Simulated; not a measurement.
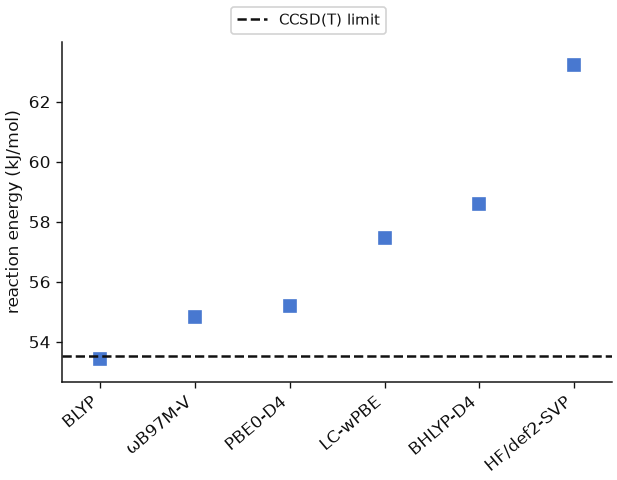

Electronic reaction energy of HfHOBrF₂ ([OH][Hf]([F])([F])[Br]) + BNH₄S (NBS) → HfH₂SOF₂ ([OH][Hf]([F])([F])[SH]) + BNH₃Br (NBBr) (SMILES in brackets) at several levels (functionals in def2-TZVPP unless a basis is named), isolated molecules at PBE0-D4 triple-zeta geometries, minima by their frequencies, no zero-point or thermal terms. The line is frozen-core CCSD(T) at the basis limit (MP2 extrapolated from triple and quadruple zeta, plus CCSD(T) less MP2 in a smaller set). No dispersion term is added to BLYP and LC-wPBE. The distance of HF/def2-SVP to the limit includes basis error. Core potentials past Kr.

### What range do the values span, the line included?

From 53.4 kJ/mol (BLYP) to 63.2 kJ/mol (HF/def2-SVP).

### Which level comes closest to the line (CCSD(T) limit), and which misses most?

Closest BLYP (53.4 kJ/mol), against 53.5 kJ/mol; farthest HF/def2-SVP (63.2 kJ/mol).

Known limits of this run: no scalar relativity up to krypton; outer-core shells are correlated without core-valence functions, which makes the correlated values less sure; spin-orbit coupling is left out, and with Hf it can shift these values.
